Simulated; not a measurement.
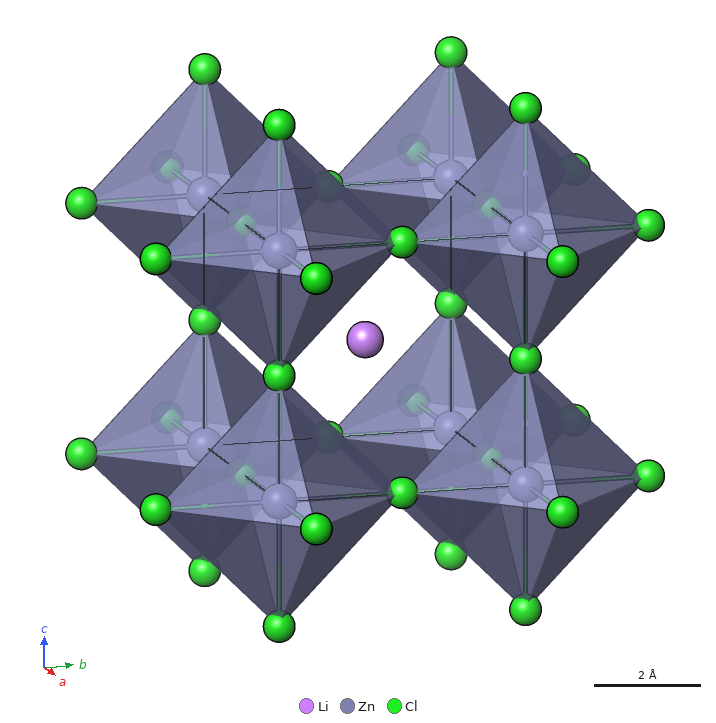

Figure: polyhedral view slightly off an axis. The frame is the conventional unit cell; atoms at its boundary are shown with their periodic copies. A few atoms beyond the faces are included.

LiZnCl$_{3}$, cubic perovskite, space group Pm-3m (No. 221), a = 4.890 Å, b = 4.890 Å, c = 4.890 Å, α = 90.00°, β = 90.00°, γ = 90.00°. The model was built from a structure type filled with these elements by a generator (whether the compound takes this form wasn't checked). Earlier steps of the study may have refined or changed the cell and positions. An electronic-structure calculation with the program was run on it.

This one geometry was computed with an electronic-structure code (DFT, plane waves, PAW) at three levels of theory: LDA, PBE and r2SCAN.

Which level gives the highest pressure at this volume, and what does that say about its equilibrium volume?

Highest: PBE (0.0 GPa), which points to the largest equilibrium volume. Lowest, with the smallest volume: LDA (-3.7 GPa). Levels within 0.5 GPa of each other can't be told apart.

How does the band gap change with the level of theory?

LDA: a gap of 1.30 eV, indirect; PBE: a gap of 1.62 eV, indirect; r2SCAN: a gap of 2.27 eV, indirect.

Collect the results in a table.

| level | cutoff (eV) | k-mesh of the run's cell | gap (eV) | pressure (GPa) |
| --- | --- | --- | --- | --- |
| LDA | 420 | 6×6×6 | 1.30 | -3.7 |
| PBE | 420 | 6×6×6 | 1.62 | 0.0 |
| r2SCAN | 500 | 6×6×6 | 2.27 | -1.1 |

Gaps are taken on the k-mesh, the band path or extra points of each run.

Wall-clock times with 5 atoms in the input: PBE single point, 28 s; LDA single point, 31 s; r2SCAN single point, 36 s. They ran on one thread of Intel Xeon 6975P-C (Granite Rapids). Launch command: `dft run input.yaml --threads 1 --pin off --max-ram 2048MiB --backend cpu --events-out ev --progress --plain --runs-dir out`. This isn't a like-for-like benchmark. The hosts were shared, and the program was a development build.
